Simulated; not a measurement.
# RbHg2O3: a trial structure relaxed

Aim: relax RbHg2O3 from this start, ZrCo3B2 type (P6/mmm, No. 191), and see where it ends.

Computed with an electronic-structure code (DFT PBE, scalar-relativistic, plane waves, PAW, unless a step's input says otherwise).

### 1 The system as given

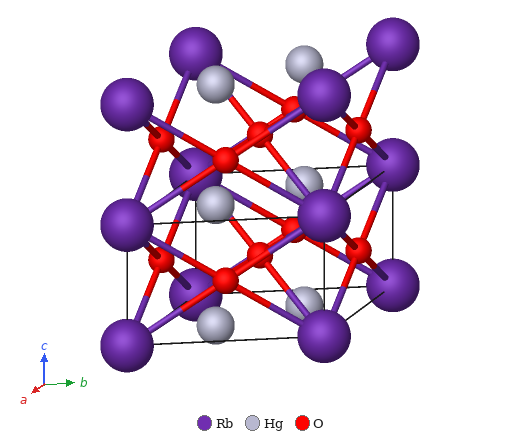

The starting structure, seen slightly off an axis (rubidium purple, mercury light grey, oxygen red). 1×1×2 cells are drawn. Atoms on the faces are drawn again on the opposite ones.

Coordinates:

```cif
data_structure
_symmetry_space_group_name_H-M 'P 1'
_symmetry_Int_Tables_number 1
_cell_length_a 5.9121
_cell_length_b 5.9121
_cell_length_c 3.6995
_cell_angle_alpha 90.000
_cell_angle_beta 90.000
_cell_angle_gamma 120.000
_cell_volume 111.98
loop_
_atom_site_label
_atom_site_type_symbol
_atom_site_fract_x
_atom_site_fract_y
_atom_site_fract_z
_atom_site_occupancy
Rb1 Rb 0.00000 0.00000 0.00000 1
Hg1 Hg 0.33333 0.66667 0.00000 1
Hg2 Hg 0.66667 0.33333 0.00000 1
O1 O 0.50000 0.00000 0.50000 1
O2 O 0.50000 0.50000 0.50000 1
O3 O 0.00000 0.50000 0.50000 1
```

### 2 A first look at the start

input.yaml

```yaml
crystal:
  lattice:
    - [5.9120870129, 0.0, 0.0]
    - [-2.9560435065, 5.1200175425, 0.0]
    - [0.0, 0.0, 3.6994619052]
  atoms:
    - { symbol: Rb, position: [0.0, 0.0, 0.0] }
    - { symbol: Hg, position: [0.3333333333, 0.6666666667, 0.0] }
    - { symbol: Hg, position: [0.6666666667, 0.3333333333, 0.0] }
    - { symbol: O, position: [0.5, 0.0, 0.5] }
    - { symbol: O, position: [0.5, 0.5, 0.5] }
    - { symbol: O, position: [0.0, 0.5, 0.5] }
basis:
  ecutwfc: 420
kpoints:
  mp_grid: { grid: [6, 6, 6] }
hamiltonian:
  xc: pbe
scf:
  occupations: { method: gaussian, width: 0.1 }
  lower_state_search: "off"
output:
  forces: true
  stress: true
  eigenvalues: true
```

On the command line:

```console
> dft run input.yaml --threads 1 --pin off --max-ram 2560MiB --backend cpu --events-out ev --progress --plain --runs-dir out
```

Output, shortened:

```text
Warning: RAYON_NUM_THREADS=1 ignored (pool sized by the plan → 1); use --threads N
[...]
Pseudopotentials: kind: paw
Pseudopotential: Rb, paw, valence charge 9, recommended cutoff 420 eV (normal), Rb.paw
Pseudopotential: Hg, paw, valence charge 20, recommended cutoff 420 eV (normal), Hg.paw
Pseudopotential: O, paw, valence charge 6, recommended cutoff 420 eV (normal), O.paw
Functional definition: PBE
[...]
Crystal: 6 atoms, lattice volume = 111.983 Å³
Basis set: ecut = 420 eV, 2173 PW (Γ), exchange–correlation on 80×80×50 points (8 copies of the dense FFT grid, shifted against one another)
Bands: 41, of which v1, the nominal top of the filled ones, is band 34 counted from 1 (33 counted from 0)
Symmetry: 24 space group operations
Space group: P6/mmm (ITA 191), of the structure as read, at distance tolerance 4.8e-5 Å
k-points: 28 of 216
[...]
SCF iter   1: F=—  HF=-32589.678912 eV  |F-HF|=—  |Δ(HF+E_count)|=         —  Δρ=1.37e-2  dr2=5.35e-2  ethr=1.77e-3  ⟨swp⟩=6.3  Hψ=4409  notcnv=0  defer=11
[...]
SCF iter   7: F=-32589.666818 eV  HF=-32589.666818 eV  |F-HF|=1.04e-8  |Δ(HF+E_count)|=   7.94e-8  Δρ=5.74e-6  dr2=2.61e-8  ethr=1.49e-10  ⟨swp⟩=9.7  Hψ=4949  notcnv=0
[...]
SCF converged after 7 iterations
Free energy (F): -32589.666818 eV
[...]
E sigma→0 (E₀):  -32589.648873 eV
Entropy (-TS):   -0.035890 eV (-5.982 meV/atom)
Fermi energy:    7.841023 eV
[...]
--- Forces (eV/Å), atoms counted from 1 ---
  atom   1  Rb     0.00000000     0.00000000     0.00000000
  atom   2  Hg    -0.00000000    -0.00000000     0.00000000
  atom   3  Hg     0.00000000     0.00000000     0.00000000
  atom   4  O     -0.00000000     0.00000000     0.00000000
  atom   5  O      0.00000000     0.00000000     0.00000000
  atom   6  O      0.00000000     0.00000000     0.00000000
[...]
--- Stress (GPa, compression-positive) ---
       -0.229193       0.000000       0.000000
        0.000000      -0.229193       0.000000
        0.000000       0.000000     -18.785318
  P = ⅓ Tr σ = -6.4146 GPa (-64.146 kbar)
--- Band table (eV; the first three rows and the last of 28) ---
[...]
```

It took 9 s on 1 thread of Intel Xeon Platinum 8375C at 2.90GHz (Ice Lake), shared host; peak memory 0.46 GiB.

Read-out: pressure -6.4 GPa, largest force 0.00 eV/Å, gap on this mesh none (metal). Stress or forces are large, so a loose relaxation on a coarse mesh comes first.

### 3 Rough relaxation on the coarse mesh

Edit input.yaml of step 2 so:

```diff
@@ -15,3 +15,3 @@
 kpoints:
-  mp_grid: { grid: [6, 6, 6] }
+  mp_grid: { grid: [3, 3, 6] }
 hamiltonian:
@@ -25 +25,6 @@
   eigenvalues: true
+relax:
+  adjacent_minimum: "off"
+  f_tol: 0.04
+  max_steps: 70
+  cell: { stress_tol: 0.4 }
```

On the command line:

```console
> dft run input.yaml --threads 1 --pin off --max-ram 2560MiB --backend cpu --events-out ev --progress --plain --runs-dir out
```

Output:

```text
Warning: RAYON_NUM_THREADS=1 ignored (pool sized by the plan → 1); use --threads N
Engine: dft, x86_64-unknown-linux-gnu
[... 5 set-up lines as earlier in the session ...]
  parameter kappa = 0.804
  parameter beta = 0.06672455060314922
  exchange = pbe_x(kappa = kappa, mu = beta*pi^2/3)
  correlation = pbe_c(beta = beta)
Crystal: 6 atoms, lattice volume = 111.983 Å³
Basis set: ecut = 420 eV, 2173 PW (Γ), exchange–correlation on 80×80×50 points (8 copies of the dense FFT grid, shifted against one another)
Bands: 41, of which v1, the nominal top of the filled ones, is band 34 counted from 1 (33 counted from 0)
[... 2 set-up lines as earlier in the session ...]
k-points: 12 of 54
Non-local potential: Rb, projectors of the file, l = 0: 3, l = 1: 2, l = 2: 2
Non-local potential: Hg, projectors of the file, l = 0: 3, l = 1: 2, l = 2: 2, l = 3: 1
Non-local potential: O, projectors of the file, l = 0: 2, l = 1: 2, l = 2: 1
PAW form: soft (Blöchl's): semilocal exchange-correlation on the pseudo side does not see the compensation charge
PAW one-centre angular grid: Rb, 110 points (default); XC on 64 Gauss nodes
PAW one-centre angular grid: Hg, 590 points (default); XC on 64 Gauss nodes
PAW one-centre angular grid: O, 110 points (default); XC on 64 Gauss nodes
Initial density: superposition of atomic densities (neutral atoms: chi_scale 0, normalization atom), corrected by the library's trained network
Initial wavefunctions: pseudopotential atomic-orbital guess
Functional: x = pbe(κ = 0.804, μ = 0.2195149727645171), c = pbe(β = 0.06672455060314922)
SCF iter   1: F=—  HF=-32589.680607 eV  |F-HF|=—  |Δ(HF+E_count)|=         —  Δρ=1.30e-2  dr2=4.84e-2  ethr=1.77e-3  ⟨swp⟩=6.3  Hψ=1892  notcnv=0  defer=4
preconditioner: auto → LDOS  [insulator: Δε(μ)=0.102 eV  Ē_g=11.002 eV  σ=0.100 eV  W_gap=0.51  n_scr=32 (ndim 8)  ℏωp=24.6 eV  f_vac=0.052  D(μ)=5.35/eV (n_scr^D=44)  ε∞_Penn≈6.0  β→1.0]
SCF iter   2: F=—  HF=-32589.677170 eV  |F-HF|=—  |Δ(HF+E_count)|=   3.44e-3  Δρ=8.54e-3  dr2=3.24e-2  ethr=7.23e-5  ⟨swp⟩=2.0  Hψ=884  notcnv=0  defer=6
SCF iter   3: F=—  HF=-32589.669764 eV  |F-HF|=—  |Δ(HF+E_count)|=   7.41e-3  Δρ=9.52e-4  dr2=9.41e-4  ethr=4.84e-5  ⟨swp⟩=2.1  Hψ=615  notcnv=0  defer=6
SCF iter   4: F=—  HF=-32589.669738 eV  |F-HF|=—  |Δ(HF+E_count)|=   2.60e-5  Δρ=3.80e-4  dr2=1.35e-4  ethr=1.40e-6  ⟨swp⟩=2.6  Hψ=870  notcnv=0  defer=6
SCF iter   5: F=—  HF=-32589.669710 eV  |F-HF|=—  |Δ(HF+E_count)|=   2.76e-5  Δρ=9.14e-5  dr2=5.32e-6  ethr=2.01e-7  ⟨swp⟩=2.3  Hψ=800  notcnv=0  defer=6
SCF iter   6: F=—  HF=-32589.669806 eV  |F-HF|=—  |Δ(HF+E_count)|=   9.56e-5  Δρ=2.44e-5  dr2=3.04e-7  ethr=7.94e-9  ⟨swp⟩=2.0  Hψ=758  notcnv=0  defer=6
SCF iter   7: F=-32589.669806 eV  HF=-32589.669806 eV  |F-HF|=3.71e-9  |Δ(HF+E_count)|=   7.92e-9  Δρ=3.07e-6  dr2=8.38e-9  ethr=1.49e-10  ⟨swp⟩=9.0  Hψ=2077  notcnv=0
SCF 1 converged in 7 iterations: F = -32589.669806 eV  dr2 = 8.38e-9
relax step   1: F+E_penalty+E_count = -32589.66980591 eV  Δ(F+E_penalty+E_count) = +0.000e0 eV  max|allowed force component| = 3.547e-17 eV/Å  Δτ_max = 0.0000 Å  P = -6.410 GPa  Ω = 111.983 Å³  (7 SCF iters, dr2 threshold 1.00e-7 eV, accepted)
Crystal: 6 atoms, lattice volume = 107.075 Å³
Basis set: ecut = 420 eV, 2099 PW (Γ), exchange–correlation on 80×80×50 points (8 copies of the dense FFT grid, shifted against one another)
Initial density: handed on by an earlier stage of this run
Initial wavefunctions: those handed on with the density
iter 1 solved again at ethr=8.72e-5 eV; its pass at ethr=3.10e-3 eV (dr2=5.84e-2 eV) is discarded
SCF iter   1: F=—  HF=-32590.274356 eV  |F-HF|=—  |Δ(HF+E_count)|=         —  Δρ=9.30e-3  dr2=5.87e-2  ethr=8.72e-5  ⟨swp⟩=1.7  Hψ=2352  notcnv=0
preconditioner: auto → LDOS  [metal: Δε(μ)=0.051 eV  Ē_g=11.974 eV  σ=0.100 eV  W_gap=0.28  n_scr=32 (ndim 8)  ℏωp=25.6 eV  f_vac=0.041  D(μ)=5.83/eV (n_scr^D=56)  β→1.0]
SCF iter   2: F=—  HF=-32590.262799 eV  |F-HF|=—  |Δ(HF+E_count)|=   1.16e-2  Δρ=4.26e-3  dr2=9.33e-3  ethr=8.72e-5  ⟨swp⟩=2.0  Hψ=804  notcnv=0
SCF iter   3: F=—  HF=-32590.261242 eV  |F-HF|=—  |Δ(HF+E_count)|=   1.56e-3  Δρ=1.98e-3  dr2=4.11e-3  ethr=1.39e-5  ⟨swp⟩=2.2  Hψ=818  notcnv=0
SCF iter   4: F=—  HF=-32590.260687 eV  |F-HF|=—  |Δ(HF+E_count)|=   5.55e-4  Δρ=1.01e-3  dr2=1.30e-3  ethr=6.14e-6  ⟨swp⟩=1.2  Hψ=491  notcnv=0
SCF iter   5: F=—  HF=-32590.260388 eV  |F-HF|=—  |Δ(HF+E_count)|=   2.99e-4  Δρ=2.37e-4  dr2=6.75e-5  ethr=1.94e-6  ⟨swp⟩=2.2  Hψ=689  notcnv=0
SCF iter   6: F=—  HF=-32590.260547 eV  |F-HF|=—  |Δ(HF+E_count)|=   1.58e-4  Δρ=4.16e-5  dr2=1.36e-6  ethr=1.01e-7  ⟨swp⟩=2.0  Hψ=780  notcnv=0
SCF iter   7: F=-32590.260547 eV  HF=-32590.260547 eV  |F-HF|=2.88e-8  |Δ(HF+E_count)|=   3.70e-7  Δρ=1.30e-5  dr2=9.02e-8  ethr=8.96e-10  ⟨swp⟩=7.0  Hψ=2143  notcnv=0
SCF 2 converged in 7 iterations: F = -32590.260547 eV  dr2 = 9.02e-8
relax step   2: F+E_penalty+E_count = -32590.26054715 eV  Δ(F+E_penalty+E_count) = -5.907e-1 eV  max|allowed force component| = 7.556e-17 eV/Å  Δτ_max = 0.0000 Å  P = -4.449 GPa  Ω = 107.075 Å³  energy of the carried Pulay correction = +1.021e-2 eV  (7 SCF iters, dr2 threshold 6.00e-7 eV, accepted)
Crystal: 6 atoms, lattice volume = 102.509 Å³
Basis set: ecut = 420 eV, 2015 PW (Γ), exchange–correlation on 80×80×50 points (8 copies of the dense FFT grid, shifted against one another)
iter 1 solved again at ethr=5.19e-5 eV; its pass at ethr=3.10e-3 eV (dr2=3.48e-2 eV) is discarded
SCF iter   1: F=—  HF=-32590.658625 eV  |F-HF|=—  |Δ(HF+E_count)|=         —  Δρ=6.96e-3  dr2=3.58e-2  ethr=5.19e-5  ⟨swp⟩=2.0  Hψ=2459  notcnv=0
preconditioner: auto → LDOS  [metal: Δε(μ)=0.095 eV  Ē_g=12.408 eV  σ=0.100 eV  W_gap=0.43  n_scr=32 (ndim 8)  ℏωp=26.2 eV  f_vac=0.032  D(μ)=5.18/eV (n_scr^D=44)  β→1.0]
SCF iter   2: F=—  HF=-32590.653181 eV  |F-HF|=—  |Δ(HF+E_count)|=   5.44e-3  Δρ=3.00e-3  dr2=7.72e-3  ethr=5.19e-5  ⟨swp⟩=2.0  Hψ=798  notcnv=0
SCF iter   3: F=—  HF=-32590.652419 eV  |F-HF|=—  |Δ(HF+E_count)|=   7.62e-4  Δρ=2.06e-3  dr2=4.50e-3  ethr=1.15e-5  ⟨swp⟩=2.0  Hψ=840  notcnv=0
SCF iter   4: F=—  HF=-32590.651609 eV  |F-HF|=—  |Δ(HF+E_count)|=   8.10e-4  Δρ=9.04e-4  dr2=7.25e-4  ethr=6.72e-6  ⟨swp⟩=2.0  Hψ=572  notcnv=0
SCF iter   5: F=—  HF=-32590.651439 eV  |F-HF|=—  |Δ(HF+E_count)|=   1.70e-4  Δρ=2.64e-4  dr2=5.29e-5  ethr=1.08e-6  ⟨swp⟩=2.0  Hψ=666  notcnv=0
SCF iter   6: F=—  HF=-32590.651532 eV  |F-HF|=—  |Δ(HF+E_count)|=   9.31e-5  Δρ=3.91e-5  dr2=1.15e-6  ethr=7.89e-8  ⟨swp⟩=2.0  Hψ=794  notcnv=0
SCF iter   7: F=-32590.651533 eV  HF=-32590.651533 eV  |F-HF|=2.91e-8  |Δ(HF+E_count)|=   7.07e-7  Δρ=7.87e-6  dr2=3.79e-8  ethr=8.96e-10  ⟨swp⟩=6.2  Hψ=2004  notcnv=0
SCF 3 converged in 7 iterations: F = -32590.651533 eV  dr2 = 3.79e-8
relax step   3: F+E_penalty+E_count = -32590.65153301 eV  Δ(F+E_penalty+E_count) = -3.910e-1 eV  max|allowed force component| = 7.401e-17 eV/Å  Δτ_max = 0.0000 Å  P = -1.264 GPa  Ω = 102.509 Å³  energy of the carried Pulay correction = +2.013e-2 eV  (7 SCF iters, dr2 threshold 6.00e-7 eV, accepted)
[... 12 lines left out ...]
relax step   4: F+E_penalty+E_count = -32590.76899331 eV  Δ(F+E_penalty+E_count) = -1.175e-1 eV  max|allowed force component| = 2.776e-17 eV/Å  Δτ_max = 0.0000 Å  P = +0.448 GPa  Ω = 101.915 Å³  energy of the carried Pulay correction = +2.075e-2 eV  (7 SCF iters, dr2 threshold 6.00e-7 eV, accepted)
[... 10 lines left out ...]
relax step   5: F+E_penalty+E_count = -32590.77326776 eV  Δ(F+E_penalty+E_count) = -4.274e-3 eV  max|allowed force component| = 5.397e-17 eV/Å  Δτ_max = 0.0000 Å  P = -0.172 GPa  Ω = 102.368 Å³  energy of the carried Pulay correction = +1.981e-2 eV  (6 SCF iters, dr2 threshold 6.00e-7 eV, accepted)
[... 11 lines left out ...]
relax step   6: F+E_penalty+E_count = -32590.77412276 eV  Δ(F+E_penalty+E_count) = -8.550e-4 eV  max|allowed force component| = 4.857e-17 eV/Å  Δτ_max = 0.0000 Å  P = -0.180 GPa  Ω = 102.368 Å³  stress off target by 5.39e-1 GPa  SCF on the basis re-selected at this cell (its energy is not comparable with the rows above)  (6 SCF iters)
[... 11 lines left out ...]
relax step   7: F+E_penalty+E_count = -32590.77490368 eV  Δ(F+E_penalty+E_count) = -7.809e-4 eV  max|allowed force component| = 3.624e-17 eV/Å  Δτ_max = 0.0000 Å  P = +0.004 GPa  Ω = 102.233 Å³  energy of the carried Pulay correction = +2.608e-4 eV  (5 SCF iters, dr2 threshold 6.00e-7 eV, accepted)
iter 1 solved again at ethr=2.69e-7 eV; its pass at ethr=3.10e-3 eV (dr2=1.80e-4 eV) is discarded
SCF iter   1: F=—  HF=-32590.774481 eV  |F-HF|=—  |Δ(HF+E_count)|=         —  Δρ=2.06e-5  dr2=1.50e-7  ethr=2.69e-7  ⟨swp⟩=3.2  Hψ=3180  notcnv=0
eigensolver tolerance schedule: the retry pair's looser diagonalisation over-reported the residual by 1199.28 of it (diagonalisation noise at 0.12 of the residual, at the tolerance the schedule requests for it); recorded, not acted on — ethr = c·dr2/N_el stays at c = 1.0e-1
preconditioner: auto → LDOS  [insulator: Δε(μ)=0.133 eV  Ē_g=12.501 eV  σ=0.100 eV  W_gap=0.52  n_scr=32 (ndim 8)  ℏωp=26.2 eV  f_vac=0.032  D(μ)=4.74/eV (n_scr^D=44)  ε∞_Penn≈5.4  β→1.0]
SCF iter   2: F=—  HF=-32590.774419 eV  |F-HF|=—  |Δ(HF+E_count)|=   6.14e-5  Δρ=9.62e-6  dr2=8.31e-8  ethr=2.24e-10  ⟨swp⟩=3.0  Hψ=1065  notcnv=0
SCF iter   3: F=—  HF=-32590.774419 eV  |F-HF|=—  |Δ(HF+E_count)|=   3.73e-9  Δρ=5.45e-6  dr2=2.99e-8  ethr=1.24e-10  ⟨swp⟩=2.8  Hψ=805  notcnv=0
SCF iter   4: F=—  HF=-32590.774419 eV  |F-HF|=—  |Δ(HF+E_count)|=   4.75e-9  Δρ=2.14e-6  dr2=4.85e-9  ethr=4.46e-11  ⟨swp⟩=2.0  Hψ=687  notcnv=0
SCF iter   5: F=-32590.774419 eV  HF=-32590.774419 eV  |F-HF|=1.53e-10  |Δ(HF+E_count)|=   1.02e-9  Δρ=6.55e-7  dr2=4.16e-10  ethr=5.73e-12  ⟨swp⟩=5.7  Hψ=1926  notcnv=0
SCF 8 converged in 5 iterations: F = -32590.774419 eV  dr2 = 4.16e-10
relax step   8: F+E_penalty+E_count = -32590.77441939 eV  Δ(F+E_penalty+E_count) = +4.843e-4 eV  max|allowed force component| = 4.086e-17 eV/Å  Δτ_max = 0.0000 Å  P = +0.001 GPa  Ω = 102.233 Å³  stress off target by 1.12e-2 GPa  SCF on the basis re-selected at this cell (its energy is not comparable with the rows above)  (5 SCF iters)
basis re-selected at this cell: Δ(F+E_penalty+E_count) = +4.843e-4 eV, ΔP = -0.003 GPa vs the last step (what re-selecting the basis moved, of the pressure what is left beyond the Pulay correction that the steps carried, after the strain that the cell walked since its last selection, with what the two solves' SCF thresholds leave and, on support functions, any second-order correction that the steps lacked; it is no measure of the basis error at this ecutwfc). This SCF's stress stands 1.12e-2 GPa from its target on what of the cell is left free (relax.cell.stress_tol is 4.00e-1 GPa) and its largest allowed force component is 4.09e-17 eV/Å (relax.f_tol is 4.00e-2 eV/Å): within both
SCF converged after 5 iterations
Free energy (F): -32590.774419 eV
Harris-Foulkes:  -32590.774419 eV  (|F-HF|=1.53e-10)
Internal energy: -32590.750719 eV  (E = F + TS)
E sigma→0 (E₀):  -32590.762569 eV
Entropy (-TS):   -0.023701 eV (-3.950 meV/atom)
Fermi energy:    9.350289 eV
--- Per-component energies (eV) ---
  E_band       = -928.410551
  E_kinetic    = 1912.291488
  E_local      = -7971.752630  (includes V_loc(G=0)·N_el)
  E_nonlocal   = 467.023055
  E_hartree    = 3311.466436
  E_xc         = -789.238080
  E_vxc        = -939.325844  (∫ρ·V_xc dr)
  E_paw        = -22977.283703  (= ΣΔE_a)
  E_vpaw       = -1019.588631  (= ΣTr[D̂ρ^β])
  E_aug_tail   = 0.009024  (compensation charges beyond the density's cutoff)
  E_ewald      = -6543.266308
  E_smearing   = -0.023701  (= −TS)
  E_closure    = 0.000000  (closes the sum)
  Σ components = -32590.774419   (vs F -32590.774419, Δ=0.00e0)
--- Forces (eV/Å), atoms counted from 1 ---
  atom   1  Rb     0.00000000     0.00000000     0.00000000
  atom   2  Hg     0.00000000    -0.00000000     0.00000000
  atom   3  Hg    -0.00000000     0.00000000     0.00000000
  atom   4  O      0.00000000    -0.00000000     0.00000000
  atom   5  O      0.00000000    -0.00000000     0.00000000
  atom   6  O     -0.00000000     0.00000000     0.00000000
  max |Σ_I F_I| component: 1.85e-17 eV/Å
--- Stress (GPa, compression-positive) ---
        0.006813       0.000000       0.000000
       -0.000000       0.006813       0.000000
        0.000000       0.000000      -0.011164
  P = ⅓ Tr σ = 0.0008 GPa (0.008 kbar)
--- Band table (eV; the first three rows and the last of 12) ---
  k-point 0: bands = ["-104.0302", "-104.0301", "-52.5194", "-52.5187", "-52.5124", "-52.5124", "-52.5085", "-52.5085", "-17.2508", "-7.7532", "-7.0363", "-7.0363", "-1.3840", "-1.3840", "-0.3170", "1.9053", "3.2638", "3.4868", "3.4868", "3.7657", "3.7657", "4.1680", "4.1680", "4.3341", "4.3341", "5.3482", "6.8030", "6.8030", "7.6046", "8.5260", "8.6581", "8.9704", "8.9704", "9.4772", "9.4772", "13.9640", "13.9770", "13.9770", "14.9678", "17.5058", "18.5088"]
  k-point 1: bands = ["-104.0301", "-104.0300", "-52.5251", "-52.5244", "-52.5119", "-52.5119", "-52.5080", "-52.5080", "-17.1826", "-7.6241", "-7.0168", "-7.0168", "-1.2989", "-1.2989", "-0.8915", "2.4005", "3.3459", "3.3459", "3.4250", "3.7530", "3.7530", "3.8649", "3.8649", "4.3626", "4.3626", "5.4014", "6.0599", "7.5049", "7.5049", "8.7192", "8.7589", "8.7589", "8.9195", "8.9195", "10.3478", "14.0483", "14.7679", "14.7679", "15.2619", "17.8927", "17.9246"]
  k-point 2: bands = ["-104.0298", "-104.0297", "-52.5365", "-52.5357", "-52.5110", "-52.5110", "-52.5071", "-52.5071", "-17.0413", "-7.3509", "-6.9780", "-6.9780", "-1.8863", "-1.1201", "-1.1201", "3.0301", "3.0301", "3.2457", "3.2457", "3.3273", "3.6831", "4.0487", "4.0487", "4.5623", "4.5623", "5.2637", "5.4666", "7.6977", "7.6977", "8.0248", "8.0248", "8.8461", "9.3302", "9.3302", "12.0009", "12.5292", "16.1169", "16.1169", "16.4990", "16.4990", "17.5244"]
  k-point 11: bands = ["-104.0297", "-104.0297", "-52.5418", "-52.5418", "-52.5107", "-52.5086", "-52.5086", "-52.5064", "-16.9674", "-7.0802", "-7.0802", "-6.9657", "-2.3579", "-1.0478", "-1.0478", "2.9178", "3.1377", "3.1717", "3.1717", "3.2919", "3.2919", "4.3325", "4.3649", "4.5596", "4.5596", "5.9793", "5.9793", "7.0443", "7.5947", "7.5947", "8.2060", "8.5059", "8.5059", "9.8041", "12.8675", "12.8675", "15.0627", "15.0627", "15.4658", "17.0270", "17.0270"]
--- Relaxed structure (6 steps of the walk, 6 accepted, 2 SCFs on fresh bases) ---
  F+E_penalty+E_count = -32590.77441939 eV   max|allowed force component| = 4.086e-17 eV/Å   (the final SCF, on the basis selected at the relaxed cell)
  cell:  # Å, volume = 102.2325 Å³
    - [6.092677244219317, 2.9749221028238987e-11, 0.0]
    - [-3.046338622135422, 5.27641327053842, 0.0]
    - [0.0, 0.0, 3.1801090232652127]
  atoms:
    - { symbol: Rb, position: [4.208104114271858e-35, 4.4799242320039047e-35, 0.0] }
    - { symbol: Hg, position: [0.33333333333333337, 0.6666666666666669, 0.0] }
    - { symbol: Hg, position: [0.6666666666666667, 0.3333333333333333, 0.0] }
    - { symbol: O, position: [0.5, 0.0, 0.5] }
    - { symbol: O, position: [0.5, 0.5, 0.5] }
    - { symbol: O, position: [5.551115123125783e-17, 0.5, 0.5] }
```

Wall time 22 s (1 thread of Intel Xeon Platinum 8375C at 2.90GHz (Ice Lake), shared host); peak memory 0.46 GiB.

Relaxation path:

```csv
step,E - E(step 1) (eV/cell),largest force component (eV/Å),pressure (GPa),volume (Å³)
1,0.0000,0.0000,-6.41,111.98
2,-0.5907,0.0000,-4.45,107.07
3,-0.9817,0.0000,-1.26,102.51
4,-1.0992,0.0000,0.45,101.91
5,-1.1035,0.0000,-0.17,102.37
6,-1.1043,0.0000,-0.18,102.37
7,-1.1051,0.0000,0.00,102.23
8,-1.1046,0.0000,0.00,102.23
```

Step 1 is the start. Steps 6, 8 each repeat the geometry before them on a plane-wave basis chosen anew, so the energy can jump there without any move.

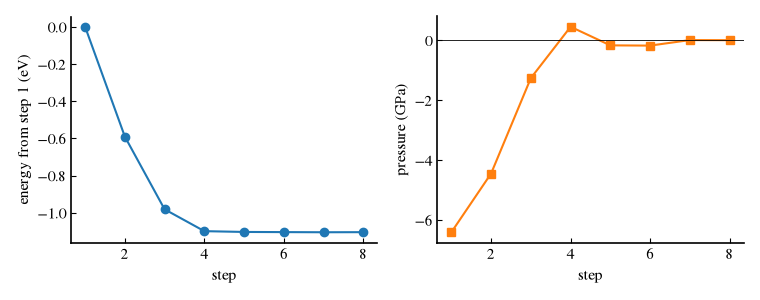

Energy and pressure along the relaxation.

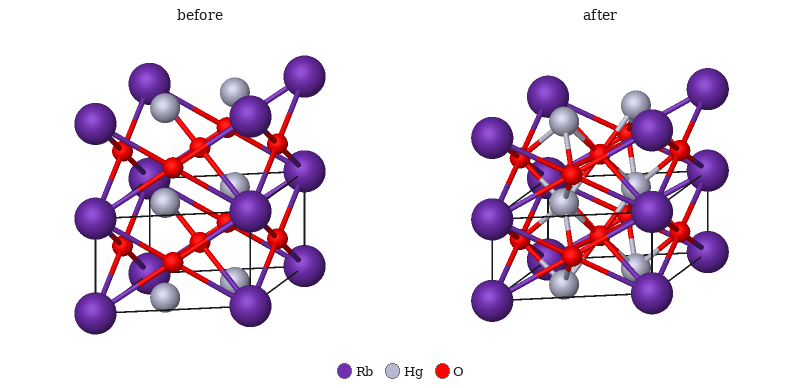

The structure before (left) and after (right) the relaxation, drawn at the same scale.

|  | before | after | change |
| --- | --- | --- | --- |
| a (Å) | 5.912 | 6.093 | +3.1 % |
| b (Å) | 5.912 | 6.093 | +3.1 % |
| c (Å) | 3.699 | 3.180 | -14.0 % |
| volume (Å³/atom) | 18.66 | 17.04 | -8.7 % |
| shortest distance (Å) | 2.517 | 2.371 | -5.8 % |
| space group (0.01 Å) | P6/mmm | P6/mmm | same |

Forces and stress were held to the start's 24 operations: a distortion of lower symmetry was not tested.

(Continued in part 2 of 2.)
